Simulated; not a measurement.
# Simulated STM of Pt(100)-(2x1)-Ag, hollow site, part 2 of 3

Aim: Tersoff-Hamann images and vacuum spectra of Pt(100)-(2x1)-Ag, hollow site.

Plane-wave DFT, PBE, built-in PAW (the session's first sound run).

So far, work function, upper face (eV): step 2 (relaxing the slab) 4.24.

## Step 3: Band densities for the images

This step: plane-wave DFT, PBE, built-in PAW; Tersoff-Hamann images.

In the Tersoff-Hamann model the current follows the density of the states between the Fermi level and the bias, at the tip's place. That density is a faint tail, so the mesh is dense, empty bands are added and converged tightly, and narrow windows give the spectrum.

input.yaml reads:

```yaml
crystal:
  lattice:
    - [5.5437171645, 0.0, 0.0]
    - [0.0, 2.7718585823, 0.0]
    - [0.0, 0.0, 24.9705367732]
  atoms:
    - { symbol: Pt, position: [0.25, 0.5, 0.3404011727] }
    - { symbol: Pt, position: [0.75, 0.5, 0.3404011727] }
    - { symbol: Pt, position: [0.0, 0.0, 0.4188936784] }
    - { symbol: Pt, position: [0.5, 0.0, 0.4188936784] }
    - { symbol: Pt, position: [0.25, 0.5, 0.4997151969] }
    - { symbol: Pt, position: [0.75, 0.5, 0.499979946] }
    - { symbol: Pt, position: [-0.0068006073, 0.0, 0.580026127] }
    - { symbol: Pt, position: [0.5068006073, 0.0, 0.580026127] }
    - { symbol: Ag, position: [0.25, 0.5, 0.659837343] }
kpoints:
  mp_grid: { grid: [12, 22, 1] }
hamiltonian:
  xc: pbe
scf:
  occupations: { method: fermi_dirac, width: 0.05 }
  convergence: { dr2_threshold: 1.0e-09 }
  n_extra_bands: 20
efield:
  axis: 3
  dipole_correction: true
  ramp_position: 0.97
  ramp_width: 0.06
output:
  band_densities:
    - { e_range: [-0.3, 0] }
    - { e_range: [-1.0, 0] }
    - { e_range: [-2.0, 0] }
    - { e_range: [0, 0.3] }
    - { e_range: [0, 1.0] }
    - { e_range: [0, 2.0] }
    - { e_range: [-2.0, -1.8] }
    - { e_range: [-1.8, -1.6] }
    - { e_range: [-1.6, -1.4] }
    - { e_range: [-1.4, -1.2] }
    - { e_range: [-1.2, -1.0] }
    - { e_range: [-1.0, -0.8] }
    - { e_range: [-0.8, -0.6] }
    - { e_range: [-0.6, -0.4] }
    - { e_range: [-0.4, -0.2] }
    - { e_range: [-0.2, 0.0] }
    - { e_range: [0.0, 0.2] }
    - { e_range: [0.2, 0.4] }
    - { e_range: [0.4, 0.6] }
    - { e_range: [0.6, 0.8] }
    - { e_range: [0.8, 1.0] }
    - { e_range: [1.0, 1.2] }
    - { e_range: [1.2, 1.4] }
    - { e_range: [1.4, 1.6] }
    - { e_range: [1.6, 1.8] }
    - { e_range: [1.8, 2.0] }
  band_residual_tolerance: 0.0001
  dos: { projected: true, e_range: [-5, 4] }
  write_potential: true
  write_density: true
  volumetric_format: npy
```

Command:

```
$ dft run input.yaml --threads 4 --pin off --max-ram 6144MiB --backend cpu --events-out ev --progress --plain --runs-dir out
```

Numbers of over 12 decimals in the logs are rounded to 6 here.

What it wrote:

```text
[...]
Crystal: 9 atoms, lattice volume = 383.707 Å³
Basis set: ecut = 420 eV, 7561 PW (Γ)
Bands: 102, of which v1, the nominal top of the filled ones, is band 82 counted from 1 (81 counted from 0)
Symmetry: 4 space group operations
[...]
k-points: 84 of 264
[...]
SCF iter   1: F=—  HF=-107771.674707 eV  |F-HF|=—  |Δ(HF+E_count)|=         —  Δρ=1.04e-2  dr2=4.04e0  ethr=1.77e-3  p=0.104 e·Å  D=4.90e-2 V/Å  ΔV_dip=-1.22 eV  dr2_dipole=6.38e-1  V_vac-E_F(+/−)=3.91/5.14 eV  ⟨swp⟩=7.8  Hψ=35837  notcnv=0  defer=568
[...]
SCF iter  14: F=-107771.581162 eV  HF=-107771.581162 eV  |F-HF|=0.00e0  |Δ(HF+E_count)|=   1.54e-9  Δρ=2.49e-7  dr2=5.37e-10  ethr=1.00e-12  p=0.121 e·Å  D=5.72e-2 V/Å  ΔV_dip=-1.43 eV  dr2_dipole=3.26e-13  V_vac-E_F(+/−)=4.23/5.66 eV  ⟨swp⟩=18.9  Hψ=36692  notcnv=0
SCF 1 converged in 14 iterations: F = -107771.581162 eV  dr2 = 5.37e-10
[...]
SCF converged after 14 iterations
Free energy (F): -107771.581162 eV
[...]
Internal energy: -107771.451974 eV  (E = F + TS)
E sigma→0 (E₀):  -107771.516568 eV
Entropy (-TS):   -0.129188 eV (-14.354 meV/atom)
Fermi energy:    4.873681 eV
Dipole field:    D = 0.057240 V/Å  (p = 0.121378 e·Å, saw-weighted, corrected)
Work function:   Φ+ = 4.2345 eV   Φ− = 5.6638 eV
[...]
--- Band table (eV; the first three rows and the last of 84) ---
  k-point 0: bands = [... 78 lower, 4.2159, 4.7225, 4.7972, 4.8142, 5.0009, 5.0938, 5.1041, 5.7869, ... 16 higher]
  k-point 1: bands = [... 78 lower, 4.4096, 4.5512, 4.6811, 4.7470, 4.9453, 4.9631, 5.1248, 6.0323, ... 16 higher]
  k-point 2: bands = [... 78 lower, 4.4734, 4.5994, 4.6118, 4.6613, 4.8737, 4.9713, 5.1638, 6.4132, ... 16 higher]
  k-point 83: bands = [... 78 lower, 4.9784, 4.9981, 5.0231, 7.4513, 7.4769, 7.5040, 7.5499, 8.0202, ... 16 higher]
--- Band densities, each state counted as filled ---
  window                                       electrons  max residual (eV)  cut levels
  e_range: [-0.3, 0]                            4.318182             4.5e-6           0
  e_range: [-1, 0]                             14.333333             4.5e-6           0
  e_range: [-2, 0]                             27.613636             4.5e-6           0
  e_range: [0, 0.3]                             4.113636             3.2e-5           0
  e_range: [0, 1]                               6.818182             4.9e-5           0
  e_range: [0, 2]                               9.606061             4.9e-5           0
  e_range: [-2, -1.8]                           2.265152             2.2e-6           0
  e_range: [-1.8, -1.6]                         2.719697             2.3e-6           0
  e_range: [-1.6, -1.4]                         2.431818             2.8e-6           0
  e_range: [-1.4, -1.2]                         3.113636             2.9e-6           0
  e_range: [-1.2, -1]                           2.750000             2.9e-6           0
  e_range: [-1, -0.8]                           2.681818             2.8e-6           0
  e_range: [-0.8, -0.6]                         3.280303             2.8e-6           0
  e_range: [-0.6, -0.4]                         2.613636             2.9e-6           0
  e_range: [-0.4, -0.2]                         2.825758             2.9e-6           0
  e_range: [-0.2, 0]                            2.931818             4.5e-6           0
  e_range: [0, 0.2]                             3.128788             2.5e-5           0
  e_range: [0.2, 0.4]                           1.409091             4.5e-5           0
  e_range: [0.4, 0.6]                           0.863636             3.4e-5           0
  e_range: [0.6, 0.8]                           0.651515             4.0e-5           0
  e_range: [0.8, 1]                             0.765152             4.9e-5           0
  e_range: [1, 1.2]                             0.522727             4.8e-5           0
  e_range: [1.2, 1.4]                           0.636364             3.6e-5           0
  e_range: [1.4, 1.6]                           0.530303             3.1e-5           0
  e_range: [1.6, 1.8]                           0.530303             4.4e-5           0
  e_range: [1.8, 2]                             0.568182             3.8e-5           0
```

Wall time 48 s (4 threads of AMD EPYC 9R45 (Zen 5), shared host); peak memory 3.4 GiB; 3.1 min of CPU time.

This step gave:

```
energy at zero smearing        : -107771.5166 eV
work function, upper face      : 4.234 eV
work function, lower face      : 5.664 eV
dipole along the normal        : 0.1214 e·Å
decay constant at -0.3 V       : 1.129 Å⁻¹
decay constant at -1 V         : 1.161 Å⁻¹
decay constant at -2 V         : 1.202 Å⁻¹
decay constant at +0.3 V       : 1.055 Å⁻¹
decay constant at +1 V         : 1.020 Å⁻¹
decay constant at +2 V         : 0.9090 Å⁻¹
step between the vacuum levels : -1.429 eV
```

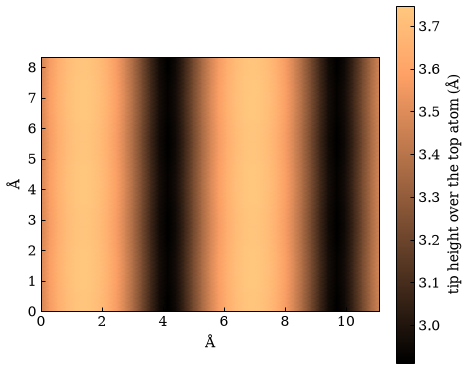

Tip height over the top atom over a1 and a2. Constant current at the density 2.529e-05 e/Å^3, sample bias +0.3 V. The cell is repeated, with its origin at the lower left corner.

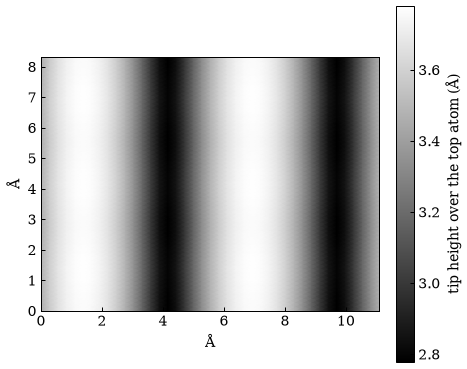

Tip height over the top atom over a1 and a2. Constant current at the density 5.515e-04 e/Å^3, sample bias +2 V. The cell is repeated, with its origin at the lower left corner.

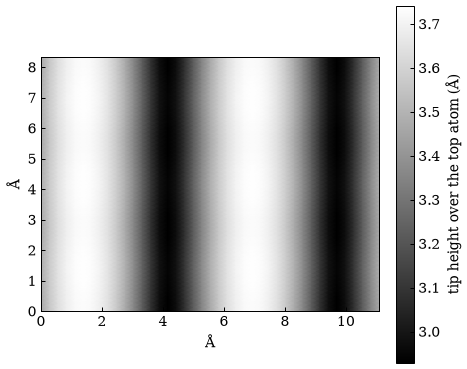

Tip height over the top atom over a1 and a2. Constant current at the density 1.533e-05 e/Å^3, sample bias -0.3 V. The cell is repeated, with its origin at the lower left corner.

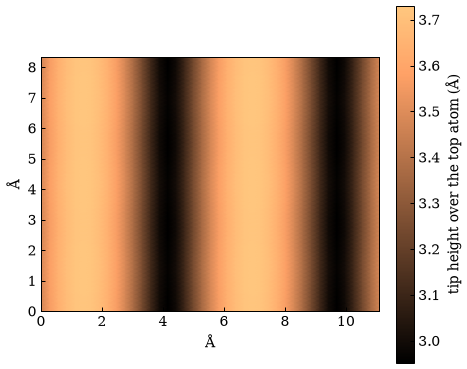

Tip height over the top atom over a1 and a2. Constant current at the density 4.062e-05 e/Å^3, sample bias -1 V. The cell is repeated, with its origin at the lower left corner.

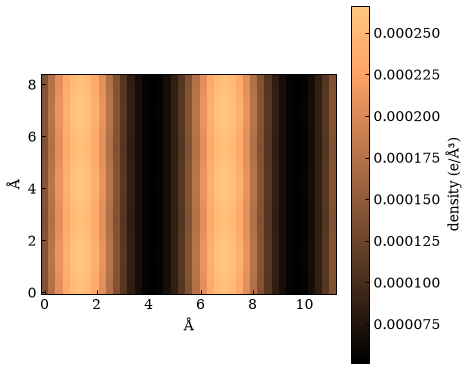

Density over a1 and a2. Constant height 3.5 Å over the top atom, sample bias +1 V. The cell is repeated, with its origin at the lower left corner.

Table of local density of states 4 A over the top atom by energy, zero at the Fermi level; values in e/(Å³ eV):

```csv
energy (eV),mean over the cell,over Ag (atom 9),over Pt (atom 7)
-1.90,2.6e-6,4.5e-6,2.5e-6
-1.70,4.5e-6,8.3e-6,4.2e-6
-1.50,9.3e-6,1.7e-5,8.7e-6
-1.30,4.6e-6,7.8e-6,4.4e-6
-1.10,6.9e-6,1.2e-5,6.6e-6
-0.90,8.6e-6,1.4e-5,8.4e-6
-0.70,1.2e-5,1.9e-5,1.2e-5
-0.50,9.9e-6,1.6e-5,9.5e-6
-0.30,1.7e-5,2.9e-5,1.6e-5
-0.10,1.6e-5,2.7e-5,1.5e-5
0.10,2.3e-5,3.8e-5,2.2e-5
0.30,5.4e-5,9.0e-5,5.2e-5
0.50,3.6e-5,5.9e-5,3.5e-5
0.70,4.8e-5,8.0e-5,4.6e-5
0.90,1.1e-4,1.9e-4,1.0e-4
1.10,9.3e-5,1.5e-4,9.0e-5
1.30,1.4e-4,2.3e-4,1.3e-4
1.50,1.9e-4,2.8e-4,1.8e-4
1.70,1.5e-4,2.3e-4,1.5e-4
1.90,2.8e-4,4.5e-4,2.7e-4
```

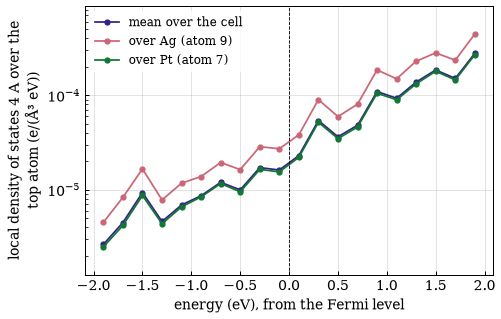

Local density of states 4 A over the top atom, plotted against energy.

States from -0.3 to 0 eV. Table of planar mean of the window's density by height over the top atom:

```csv
height over the top atom (Å),planar mean of the window's density (e/Å³)
1.50,9.6e-4
1.75,6.1e-4
2.00,3.7e-4
2.25,2.3e-4
2.50,1.3e-4
2.75,7.9e-5
3.00,4.6e-5
3.25,2.7e-5
3.50,1.5e-5
3.75,8.8e-6
4.00,5.0e-6
4.25,2.8e-6
4.50,1.6e-6
4.75,9.0e-7
5.00,5.1e-7
5.25,2.9e-7
5.50,1.6e-7
5.75,9.0e-8
6.00,5.1e-8
6.25,2.9e-8
6.50,1.6e-8
6.75,9.1e-9
```

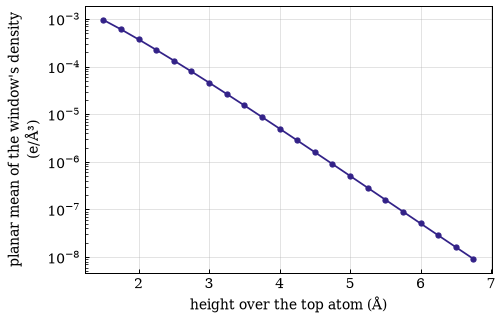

Planar mean of the window's density, plotted against height over the top atom.

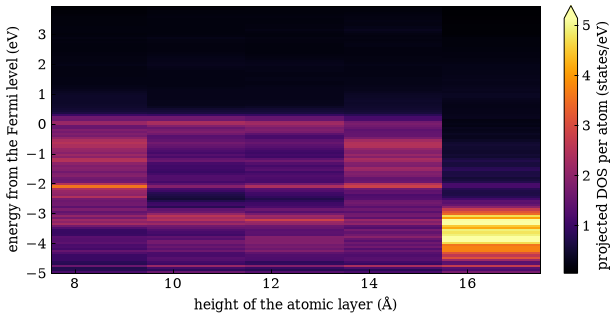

Projected DOS per atom over height of the atomic layer and energy from the Fermi level. Layers: Pt2 Pt2 Pt2 Pt2 Ag from below.

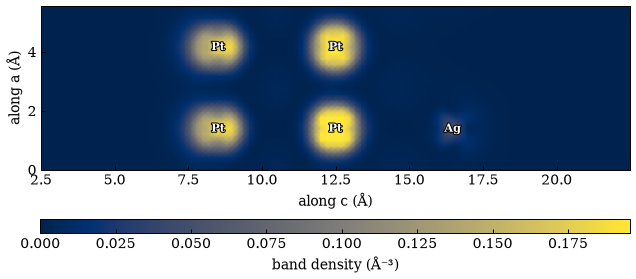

Band density in the ca plane at fractional y = 0.500, with atoms of Pt and Ag within 0.2 Å of it. The far vacuum is left out of the map.

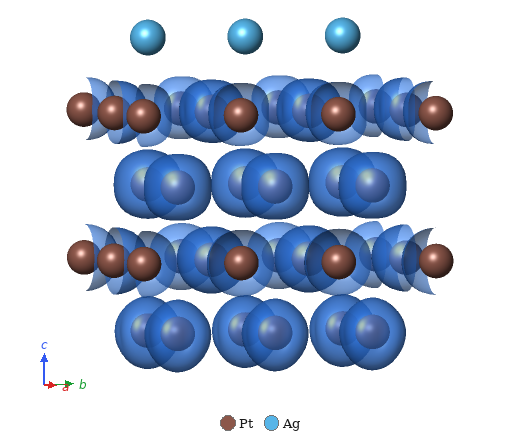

Surface of band density = 0.049 Å⁻³, which holds about 70 % of the integral of its size. 1×3×1 cells are drawn.

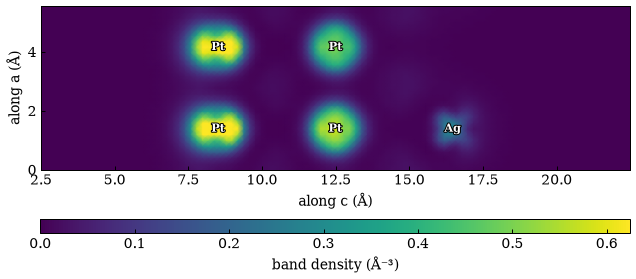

Band density in the ca plane at fractional y = 0.500, with atoms of Pt and Ag within 0.2 Å of it. The far vacuum is left out of the map.

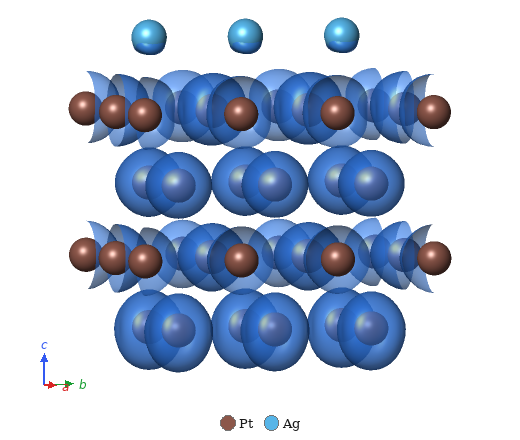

Surface of band density = 0.14 Å⁻³, which holds about 70 % of the integral of its size. 1×3×1 cells are drawn.

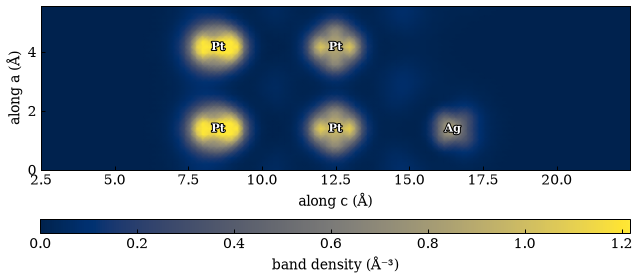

Band density in the ca plane at fractional y = 0.500, with atoms of Pt and Ag within 0.2 Å of it. The far vacuum is left out of the map.

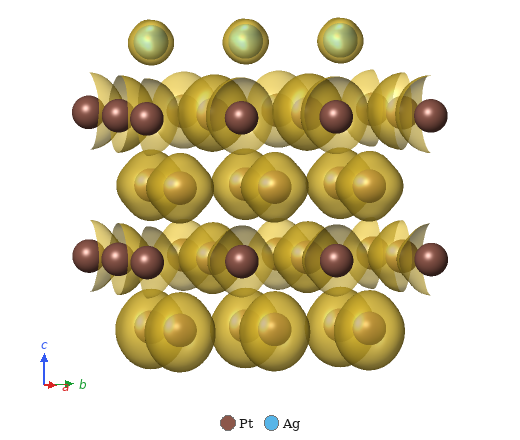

Surface of band density = 0.24 Å⁻³, which holds about 70 % of the integral of its size. 1×3×1 cells are drawn.

By hand: a state at energy E under a flat barrier decays with κ = 0.512 √(barrier in eV) Å⁻¹. For the window at +0.3 V the mean barrier is 4.23 − (+0.15) = 4.08 eV, so κ = 1.04 Å⁻¹ for states at the zone centre; the fit gives 1.05 Å⁻¹. The two agree.

Over the biases and setpoints the corrugation runs from 0.78 to 1.0 Å.

## Step 4: Another functional: hamiltonian.xc = "rpbe"

This step: plane-wave DFT, RPBE, built-in PAW; Tersoff-Hamann images, but for the change named below.

The geometry is kept and the functional is RPBE; other changes against the main runs: but for the change named below files.

input.yaml, the sections that differ from step 3:

```yaml
hamiltonian:
  xc: rpbe
output:
  band_densities: [{ e_range: [-1.0, 0] }, { e_range: [0, 1.0] }]
  write_potential: true
  write_density: true
  volumetric_format: npy
# crystal, kpoints, scf, efield: as in step 3
```

What it wrote:

```text
[...]
Crystal: 9 atoms, lattice volume = 383.707 Å³
Basis set: ecut = 420 eV, 7561 PW (Γ)
Bands: 102, of which v1, the nominal top of the filled ones, is band 82 counted from 1 (81 counted from 0)
Symmetry: 4 space group operations
[...]
k-points: 84 of 264
[...]
SCF iter   1: F=—  HF=-107890.262259 eV  |F-HF|=—  |Δ(HF+E_count)|=         —  Δρ=1.04e-2  dr2=3.88e0  ethr=1.77e-3  p=0.104 e·Å  D=4.90e-2 V/Å  ΔV_dip=-1.22 eV  dr2_dipole=7.55e-1  V_vac-E_F(+/−)=3.86/5.08 eV  ⟨swp⟩=7.8  Hψ=35664  notcnv=0  defer=557
[...]
SCF iter  14: F=-107890.182512 eV  HF=-107890.182512 eV  |F-HF|=1.60e-10  |Δ(HF+E_count)|=   1.19e-9  Δρ=2.96e-7  dr2=8.03e-10  ethr=1.00e-12  p=0.123 e·Å  D=5.81e-2 V/Å  ΔV_dip=-1.45 eV  dr2_dipole=1.19e-11  V_vac-E_F(+/−)=4.05/5.50 eV  ⟨swp⟩=14.6  Hψ=33991  notcnv=0
SCF 1 converged in 14 iterations: F = -107890.182512 eV  dr2 = 8.03e-10
[...]
SCF converged after 14 iterations
Free energy (F): -107890.182512 eV
[...]
Internal energy: -107890.053713 eV  (E = F + TS)
E sigma→0 (E₀):  -107890.118112 eV
Entropy (-TS):   -0.128798 eV (-14.311 meV/atom)
Fermi energy:    5.020588 eV
Dipole field:    D = 0.058057 V/Å  (p = 0.123110 e·Å, saw-weighted, corrected)
Work function:   Φ+ = 4.0477 eV   Φ− = 5.4974 eV
[...]
--- Band table (eV; the first three rows and the last of 84) ---
  k-point 0: bands = [... 78 lower, 4.3608, 4.8667, 4.9407, 4.9550, 5.1419, 5.2391, 5.2492, 5.9493, ... 16 higher]
  k-point 1: bands = [... 78 lower, 4.5591, 4.6971, 4.8256, 4.8882, 5.0964, 5.1042, 5.2695, 6.1888, ... 16 higher]
  k-point 2: bands = [... 78 lower, 4.6170, 4.7448, 4.7537, 4.8072, 5.0153, 5.1260, 5.3082, 6.5592, ... 16 higher]
  k-point 83: bands = [... 78 lower, 5.1241, 5.1442, 5.1692, 7.6120, 7.6381, 7.6643, 7.7109, 8.1848, ... 16 higher]
--- Band densities, each state counted as filled ---
  window                                       electrons  max residual (eV)  cut levels
  e_range: [-1, 0]                             14.333333             5.4e-6           0
  e_range: [0, 1]                               6.818182             4.9e-4           0
```

The job ended after 43 s (4 threads; peak memory 3.4 GiB; 2.8 min of CPU time).

Numbers from this step:

| Property | Result |
| --- | --- |
| energy at zero smearing | -107890.1181 eV |
| work function, upper face | 4.048 eV |
| work function, lower face | 5.497 eV |
| dipole along the normal | 0.1231 e·Å |
| decay constant at -1 V | 1.129 Å⁻¹ |
| decay constant at +1 V | 0.9839 Å⁻¹ |
| step between the vacuum levels | -1.450 eV |

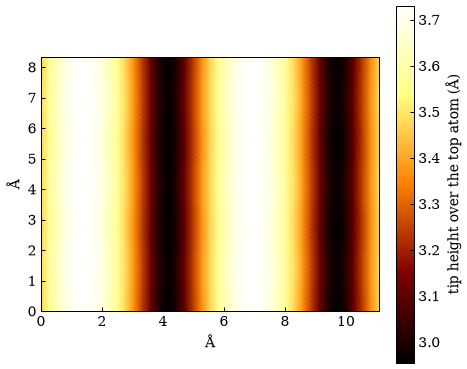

Tip height over the top atom over a1 and a2. Constant current at the density 4.845e-05 e/Å^3, sample bias -1 V. The cell is repeated, with its origin at the lower left corner.

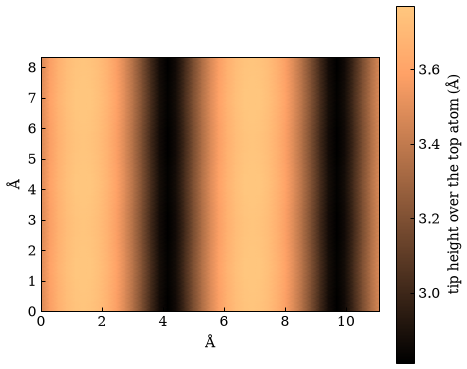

Tip height over the top atom over a1 and a2. Constant current at the density 1.882e-04 e/Å^3, sample bias +1 V. The cell is repeated, with its origin at the lower left corner.

The work function comes to 4.05 eV, -0.19 eV from the first level.

[end of part 2 of 3]

[Logs are printed without paths, hosts, clocks, repeated set-up lines and the standing remarks that a program may print on its own settings, such as how far it seeks lower states.]

[Hosts, paths, dates, database ids (printed as entryN), source tags and the programs' standing remarks are cut or masked in the printed files.]
